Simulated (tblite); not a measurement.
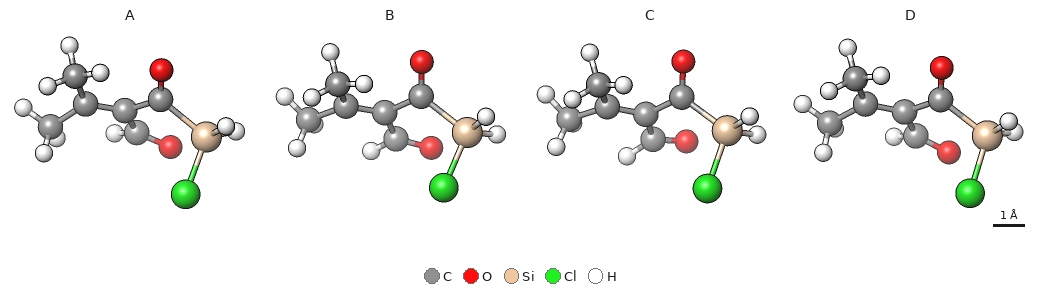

4 geometries from one relaxation of C6H9ClO2Si, in shuffled order. A ball-and-stick model, seen from a free direction.

All numbers below come from GFN2-xTB geometry optimisation, gas phase in tblite. 

> Put them in the order of the run, from the start to the converged end.

C, B, D, A. They are steps 0, 23, 53, 140, at +37.5 kJ/mol, +9.03 kJ/mol, +1.75 kJ/mol relative to the last. After 140 geometry steps the energy has fallen by 37.5 kJ/mol. The largest move after the best rigid fit is that of an H atom, 0.85 Å. By element the largest moves are H 0.85 Å, O 0.60 Å, Cl 0.49 Å, C 0.34 Å, Si 0.34 Å. Near-neighbour distances that change, for instance: O–Si 3.204 → 2.459 Å, C–Si 1.893 → 1.939 Å, Cl–Si 2.059 → 2.020 Å, C–C 1.477 → 1.441 Å. Among the angles between lasting bonds that change: C–Si–H 112.2° → 99.7°, Cl–Si–H 107.7° → 117.0°, C–C–C 118.9° → 112.0°. Among other motions, groups turn about C–C by about 30°, C–C by about 20°.

The GFN2-xTB geometry optimisation behind this (19 atoms in its input) took 2.6 s of wall time on one thread of Arm Neoverse N1, with a peak memory of 0.18 GiB. The host was shared with other jobs, which can slow a run.
